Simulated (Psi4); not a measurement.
## Run report: SnHBr3, property calculation

- system: SnHBr3, SMILES [Br][SnH]([Br])[Br]
- method: PBE0/def2-TZVPP, RKS, dispersion D4, core potentials def2 (Psi4 1.11)

The geometry was optimised with PBE0/def2-TZVP.

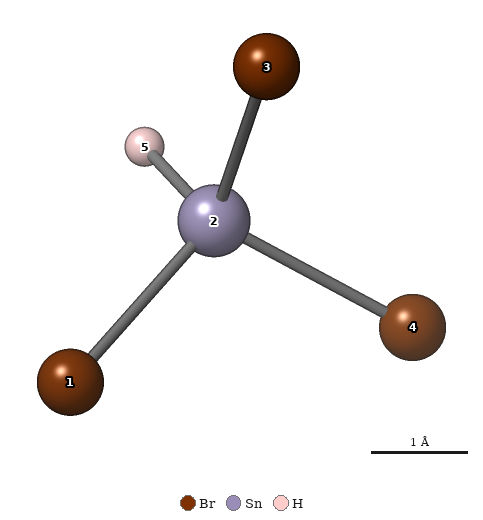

The structure as given in the input (ball-and-stick view, seen at a tilt; atoms are numbered from 1 in the order of the input). Sticks mark near contacts.

### Summary

| quantity | value |
| --- | --- |
| outcome | converged |
| total energy | −7936.632275 hartree |
| dispersion energy | −0.006891 hartree |
| basis functions | 208 |
| HOMO | −8.68 eV |
| LUMO | −2.60 eV |
| dipole moment | 1.59 D |
| hardware | 2 threads of Intel Xeon @ 2.50GHz (Skylake/Cascade Lake), 189 GiB of memory available, shared host |
| wall time | 36 s (CPU time 72 s) |
| peak memory | 1.7 GiB |

### The input (run.py)
```python
import psi4

psi4.set_memory(3300000000)
psi4.set_num_threads(2)
psi4.core.set_output_file('run.log', False)

m = psi4.geometry("""
0 1
Br
Sn 1 2.453505
Br 2 2.453097 1 108.06461
Br 2 2.454659 3 107.9774 1 -116.86991
H 2 1.695799 3 110.8998 4 -121.49097
units angstrom
symmetry c1
""")

options = {'basis': 'def2-TZVPP', 'scf_type': 'df', 'dft_radial_points': 99, 'dft_spherical_points': 590}
psi4.set_options(options)

energy_value, wavefunction = psi4.energy('pbe0-d4', return_wfn=True)
psi4.oeprop(wavefunction, 'DIPOLE', 'MULLIKEN_CHARGES', 'LOWDIN_CHARGES', 'WIBERG_LOWDIN_INDICES')
print(f'total energy {energy_value:.8f} hartree = {energy_value * 27.211386:.5f} eV')
```

Command:
```bash
python run.py
```

### Log
```
=> Loading Basis Set <=

    Name: DEF2-TZVPP
    Role: ORBITAL
    Keyword: BASIS

    !!!  WARNING: ECP capability is in beta. Please check occupations closely.  !!!

   => PBE0-D4(BJ,EEQ)ATM: Empirical Dispersion <=

        a1 =       0.400856
        a2 =       5.029288
       alp =      16.000000
        s6 =       1.000000
        s8 =       1.200655
        s9 =       1.000000
        ga =       3.000000
        gc =       2.000000
        wf =       6.000000

         ---------------------------------------------------------
                                   SCF
                              RKS Reference
                        2 Threads,   3147 MiB Core
         ---------------------------------------------------------

  ==> Geometry <==

    Molecular point group: c1
    Full point group: C1

    Geometry (in Angstrom), charge = 0, multiplicity = 1:

       Center              X                  Y                   Z               Mass
    ------------   -----------------  -----------------  -----------------  -----------------
         BR          -0.455753375369     0.281117858363    -2.251210706838    78.918337600000
         SN          -0.455753375369     0.281117858363     0.202294293162   119.902201630000
         BR          -0.455753375369    -2.051059726363     0.962973335013    78.918337600000
         BR           1.626986431285     1.328608321432     0.970610265817    78.918337600000
         H           -1.804513491988     1.113943046710     0.804774667844     1.007825032230

  Running in c1 symmetry.

  Rotational constants: A =      0.02453  B =      0.02444  C =      0.01354 [cm^-1]
  Rotational constants: A =    735.51183  B =    732.65702  C =    405.77401 [MHz]
  Nuclear repulsion = 1010.711091579045956

  Charge       = 0
  Multiplicity = 1
  Electrons    = 128
  Nalpha       = 64
  Nbeta        = 64

  ==> Algorithm <==

  SCF Algorithm Type is DF.
  DIIS enabled.
  MOM disabled.
  Fractional occupation disabled.
  Guess Type is SAD.
  Energy threshold   = 1.00e-06
  Density threshold  = 1.00e-06
  Integral threshold = 1.00e-12

  ==> Primary Basis <==

  Basis Set: DEF2-TZVPP
    Blend: DEF2-TZVPP
    Number of shells: 70
    Number of basis functions: 208
    Number of Cartesian functions: 239
    Spherical Harmonics?: true
    Max angular momentum: 3

  Core potential: DEF2-TZVPP
    Number of shells: 4
    Number of ECP primitives: 18
    Number of ECP core electrons: 28
    Max angular momentum: 3

  ==> DFT Potential <==

   => LibXC <=

    Version 7.1.2

   => Composite Functional: PBE0-D4BJEEQATM <=

    PBE0-d4bjeeqatm Hyb-GGA Exchange-Correlation Functional

    Deriv               =              1
    GGA                 =           TRUE
    Meta                =          FALSE

    Exchange Hybrid     =           TRUE
    MP2 Hybrid          =          FALSE

   => Exchange Functionals <=

    0.7500   Perdew, Burke & Ernzerhof

   => Exact (HF) Exchange <=

    0.2500               HF

   => Correlation Functionals <=

    1.0000   Perdew, Burke & Ernzerhof

   => LibXC Density Thresholds  <==

    XC_HYB_GGA_XC_PBEH:  1.00E-15

   => Molecular Quadrature <=

    Radial Scheme          =       TREUTLER
    Pruning Scheme         =           NONE
    Nuclear Scheme         =       TREUTLER

    Blocking Scheme        =         OCTREE
    BS radius alpha        =              1
    Pruning alpha          =              1
    Radial Points          =             99
    Spherical Points       =            590
    Total Points           =         275284
    Total Blocks           =           2170
    Max Points             =            256
    Max Functions          =            182
    Weights Tolerance      =       1.00E-15

   => Loading Basis Set <=

    Name: (DEF2-TZVPP AUX)
    Role: JKFIT
    Keyword: DF_BASIS_SCF

  ==> Integral Setup <==

  DFHelper Memory: AOs need 0.322 GiB; user supplied 1.289 GiB.
  SCF_SUBTYPE=INCORE selected. In-core MEM_DF algorithm will be used.
  Using in-core AOs.

  ==> MemDFJK: Density-Fitted J/K Matrices <==

    J tasked:                   Yes
    K tasked:                   Yes
    wK tasked:                   No
    Memory [MiB]:              1320
    Algorithm:                 Core
    Schwarz Cutoff:           1E-12
    Mask sparsity (%):       9.2594
    Fitting Condition:        1E-10

   => Auxiliary Basis Set <=

  Basis Set: (DEF2-TZVPP AUX)
    Blend: DEF2-UNIVERSAL-JKFIT
    Number of shells: 232
    Number of basis functions: 1034
    Number of Cartesian functions: 1442
    Spherical Harmonics?: true
    Max angular momentum: 5

  Cached 100.0% of DFT collocation blocks in 1.016 [GiB].

  Minimum eigenvalue in the overlap matrix is 3.8723519599E-03.
  Reciprocal condition number of the overlap matrix is 8.4500606416E-04.
    Using symmetric orthogonalization.

  ==> Pre-Iterations <==

  SCF Guess: Superposition of Atomic Densities via on-the-fly atomic UHF (no occupation information).

 WARNING: Atomic UHF is not converging! Try casting from a smaller basis or call Rob at CCMST.
   -------------------------
    Irrep   Nso     Nmo
   -------------------------
     A        208     208
   -------------------------
    Total     208     208
   -------------------------

  ==> Iterations <==

                           Total Energy        Delta E     RMS |[F,P]|

   @DF-RKS iter SAD: -7931.14161580310883   -7.93114e+03   0.00000e+00
   @DF-RKS iter   1: -7935.59843384136366   -4.45682e+00   1.25746e-02 DIIS/ADIIS
   @DF-RKS iter   2: -7935.76795588718596   -1.69522e-01   1.14995e-02 DIIS/ADIIS
   @DF-RKS iter   3: -7936.62803787348457   -8.60082e-01   4.28501e-04 DIIS/ADIIS
   @DF-RKS iter   4: -7936.63057472470064   -2.53685e-03   2.86445e-04 DIIS/ADIIS
   @DF-RKS iter   5: -7936.63218392385988   -1.60920e-03   6.11861e-05 DIIS
   @DF-RKS iter   6: -7936.63227124242530   -8.73186e-05   1.21015e-05 DIIS
   @DF-RKS iter   7: -7936.63227452329193   -3.28087e-06   2.13962e-06 DIIS
   @DF-RKS iter   8: -7936.63227462823033   -1.04938e-07   3.36872e-07 DIIS
  Energy and wave function converged.

  ==> Post-Iterations <==

   Electrons on quadrature grid:
      Ntotal   =  127.9999995657 ; deviation = -4.343e-07

    Orbital Energies [Eh]
    ---------------------

    Doubly Occupied:

       1A   -483.272743     2A   -483.272670     3A   -483.272521
       4A    -62.672869     5A    -62.672798     6A    -62.672645
       7A    -56.445787     8A    -56.445715     9A    -56.445564
      10A    -56.443358    11A    -56.443325    12A    -56.443286
      13A    -56.443255    14A    -56.443134    15A    -56.443101
      16A     -8.791668    17A     -8.791599    18A     -8.791444
      19A     -6.600452    20A     -6.600381    21A     -6.600228
      22A     -6.592612    23A     -6.592542    24A     -6.592506
      25A     -6.592441    26A     -6.592389    27A     -6.592283
      28A     -5.220762    29A     -3.554271    30A     -3.554253
      31A     -3.550722    32A     -2.686441    33A     -2.686368
      34A     -2.686231    35A     -2.684143    36A     -2.684073
      37A     -2.684057    38A     -2.683991    39A     -2.683911
      40A     -2.683823    41A     -2.677673    42A     -2.677667
      43A     -2.677603    44A     -2.677600    45A     -2.677452
      46A     -2.677446    47A     -1.121109    48A     -1.121086
      49A     -1.117840    50A     -1.114812    51A     -1.114792
      52A     -0.816918    53A     -0.793958    54A     -0.793805
      55A     -0.546759    56A     -0.403652    57A     -0.393344
      58A     -0.393198    59A     -0.335332    60A     -0.335241
      61A     -0.326222    62A     -0.324502    63A     -0.324400
      64A     -0.319062

    Virtual:

      65A     -0.095621    66A     -0.027281    67A     -0.026982
      68A      0.029942    69A      0.082325    70A      0.088206
      71A      0.088259    72A      0.110744    73A      0.147749
      74A      0.147825    75A      0.164606    76A      0.164655
      77A      0.203890    78A      0.228564    79A      0.235277
      80A      0.235372    81A      0.239753    82A      0.253132
      83A      0.253217    84A      0.259583    85A      0.270025
      86A      0.270256    87A      0.298463    88A      0.314567
      89A      0.314892    90A      0.377584    91A      0.377723
      92A      0.380249    93A      0.393958    94A      0.394324
      95A      0.406658    96A      0.445312    97A      0.445791
      98A      0.446170    99A      0.468691   100A      0.507645
     101A      0.507883   102A      0.519491   103A      0.703789
     104A      0.733502   105A      0.733795   106A      0.758578
     107A      0.758718   108A      0.830351   109A      0.830685
     110A      0.833956   111A      0.834007   112A      0.909263
     113A      0.972162   114A      0.972485   115A      0.979775
     116A      1.010302   117A      1.010634   118A      1.043795
     119A      1.106757   120A      1.106999   121A      1.152610
     122A      1.152812   123A      1.343555   124A      1.343766
     125A      1.350023   126A      1.350388   127A      1.352463
     128A      1.352871   129A      1.358825   130A      1.392445
     131A      1.392730   132A      1.410402   133A      1.410706
     134A      1.416313   135A      1.440023   136A      1.440470
     137A      1.456957   138A      1.490907   139A      1.504245
     140A      1.520285   141A      1.520308   142A      1.520880
     143A      1.520897   144A      1.521726   145A      1.531166
     146A      1.531275   147A      1.532513   148A      1.549833
     149A      1.550041   150A      1.584262   151A      1.599090
     152A      1.599101   153A      1.644938   154A      1.644985
     155A      1.652571   156A      1.667248   157A      1.682730
     158A      1.708329   159A      1.709020   160A      1.712535
     161A      1.719939   162A      1.720039   163A      1.738306
     164A      1.841317   165A      1.842601   166A      1.886785
     167A      2.193270   168A      2.194260   169A      2.359015
     170A      2.422640   171A      2.423131   172A      2.446294
     173A      2.467875   174A      2.481791   175A      2.482193
     176A      2.697228   177A      3.226177   178A      3.226284
     179A      3.413884   180A      3.414032   181A      3.494783
     182A      3.819735   183A      3.820131   184A      3.827945
     185A      4.007537   186A      4.011202   187A      4.011552
     188A      4.020604   189A      4.020925   190A      4.021041
     191A      4.080370   192A      4.080959   193A      4.095517
     194A      4.120019   195A      4.120670   196A      4.120776
     197A      4.186903   198A      4.187594   199A      4.216917
     200A      4.531424   201A      7.500864   202A      7.501434
     203A      7.511536   204A     36.438664   205A     36.855863
     206A     36.856381   207A     37.097440   208A    113.607843

    Final Occupation by Irrep:
              A
    DOCC [    64 ]
    NA   [    64 ]
    NB   [    64 ]

  @DF-RKS Final Energy: -7936.63227462823033

   => Energetics <=

    Nuclear Repulsion Energy =           1010.7110915790459558
    One-Electron Energy =              -13142.3321199987258296
    Two-Electron Energy =                4415.0585370501194120
    DFT Exchange-Correlation Energy =    -220.0628927172358829
    Empirical Dispersion Energy =          -0.0068905414334595
    VV10 Nonlocal Energy =                  0.0000000000000000
    Total Energy =                      -7936.6322746282303342

Computation Completed

Properties will be evaluated at   0.000000,   0.000000,   0.000000 [a0]

Properties computed using the SCF density matrix

 Multipole Moments:

 ------------------------------------------------------------------------------------
     Multipole            Electronic (a.u.)      Nuclear  (a.u.)        Total (a.u.)
 ------------------------------------------------------------------------------------

 L = 1.  Multiply by 2.5417464519 to convert [e a0] to [Debye]
 Dipole X            :        -25.4653178           24.9646069           -0.5007108
 Dipole Y            :         15.7038893          -15.3977496            0.3061397
 Dipole Z            :         11.2968125          -11.0770069            0.2198056
 Magnitude           :                                                    0.6266956

 ------------------------------------------------------------------------------------

	total time  =         32 seconds =       0.53 minutes

Properties will be evaluated at   0.000000,   0.000000,   0.000000 [a0]
OEProp: No title given, name of density matrix used for the following properties is 'SCF density'

 Multipole Moments:

 ------------------------------------------------------------------------------------
     Multipole            Electronic (a.u.)      Nuclear  (a.u.)        Total (a.u.)
 ------------------------------------------------------------------------------------

 L = 1.  Multiply by 2.5417464519 to convert [e a0] to [Debye]
 Dipole X            :        -25.4653178           24.9646069           -0.5007108
 Dipole Y            :         15.7038893          -15.3977496            0.3061397
 Dipole Z            :         11.2968125          -11.0770069            0.2198056
 Magnitude           :                                                    0.6266956

 ------------------------------------------------------------------------------------
  Mulliken Charges: (a.u.)
   Center  Symbol    Alpha    Beta     Spin     Total
       1    BR    17.64485 17.64485  0.00000 -0.28970
       2    SN    10.53068 10.53068  0.00000  0.93865
       3    BR    17.64487 17.64487  0.00000 -0.28974
       4    BR    17.64506 17.64506  0.00000 -0.29012
       5     H     0.53455  0.53455  0.00000 -0.06910

   Total alpha = 64.00000, Total beta = 64.00000, Total charge = -0.00000

  Lowdin Charges: (a.u.)
   Center  Symbol    Alpha    Beta     Spin     Total
       1    BR    17.45614 17.45614  0.00000  0.08771
       2    SN    11.07045 11.07045  0.00000 -0.14091
       3    BR    17.45606 17.45606  0.00000  0.08787
       4    BR    17.45664 17.45664  0.00000  0.08671
       5     H     0.56069  0.56069  0.00000 -0.12139

  Total alpha = 64.00000, Total beta = 64.00000, Total charge = -0.00000

  Wiberg Bond Indices using Orthogonal Lowdin Orbitals:

  Irrep: 1 Size: 5 x 5

                 1                   2                   3                   4                   5

    1     0.00000000000000     1.66714416106502     0.06970480479116     0.06935775287967     0.04609059105130
    2     1.66714416106502     0.00000000000000     1.66740762050490     1.66529881583619     0.98684541872076
    3     0.06970480479116     1.66740762050490     0.00000000000000     0.06974778609200     0.04600659848781
    4     0.06935775287967     1.66529881583619     0.06974778609200     0.00000000000000     0.04604751394345
    5     0.04609059105130     0.98684541872076     0.04600659848781     0.04604751394345     0.00000000000000

  Atomic Valences:

 #  #
 Irrep: 1
      1:    1.852297309787146
      2:    5.986696016126875
      3:    1.852866809875872
      4:    1.850451868751310
      5:    1.124990122203321
```

### Standard output
```
total energy -7936.63227463 hartree = -215966.76436 eV
```

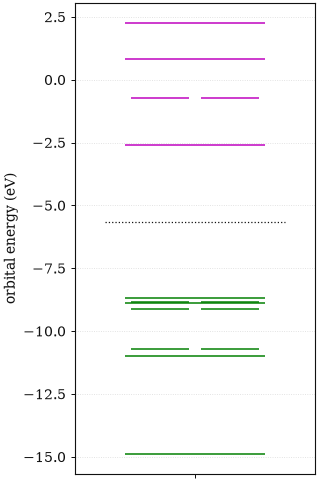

Orbital energies near the frontier; the dotted line parts filled from empty levels, and levels within 0.02 eV of each other stand side by side. Highest filled −8.68 eV, lowest empty −2.60 eV, 6.08 eV apart.

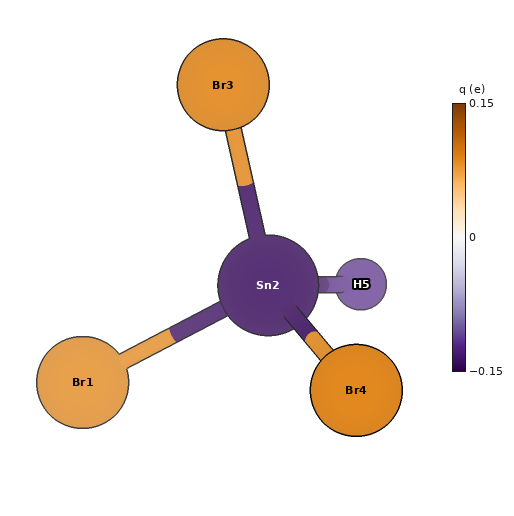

Löwdin charges, as the colour of each atom (ball-and-stick view, seen at a tilt; atoms are numbered from 1 in the order of the input). By element: Br +0.09, Sn −0.14 and H −0.12 e.
